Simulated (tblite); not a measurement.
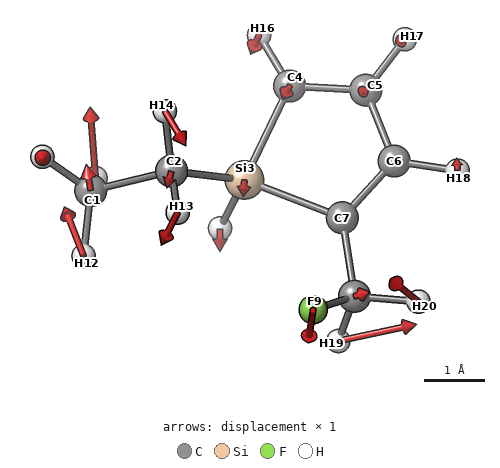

A relaxation of C7H11FSi. The starting structure is drawn; red arrows show the displacements, at their true length. The two geometries are superimposed by the best rigid fit.

A ball-and-stick model, seen at a tilt.

Level of theory: GFN2-xTB geometry optimisation, gas phase in tblite 0.8.0. 

> Atoms of which element are displaced furthest, and by how much?

Hydrogen: up to 1.43 Å, against 1.05 Å for fluorine.

> What did the optimiser do to the structure, and how much energy did it gain?

The largest move after the best rigid fit is that of an H atom, 1.43 Å. Largest moves by element: H 1.43 Å, F 1.05 Å, C 0.48 Å, Si 0.31 Å. Some distances before and after: C–Si 1.814 → 1.902 Å, C–Si 1.842 → 1.888 Å, C–C 1.411 → 1.453 Å, C–Si 1.857 → 1.897 Å. Bond angles that change, for instance: Si–C–H 116.8° → 109.0°, C–C–Si 106.4° → 112.2°, H–C–H 114.0° → 108.2°. Among other motions, torsion angles change about C–C by about 60°, C–Si by about 40°, C–C by about 30°. Over 154 geometry steps the energy falls by 15.7 kcal/mol.

Run time: the GFN2-xTB geometry optimisation behind this (20 atoms in its input) needed 2.2 s on one thread of Arm Neoverse N1, with a peak memory of 0.18 GiB. The host was shared with other jobs.
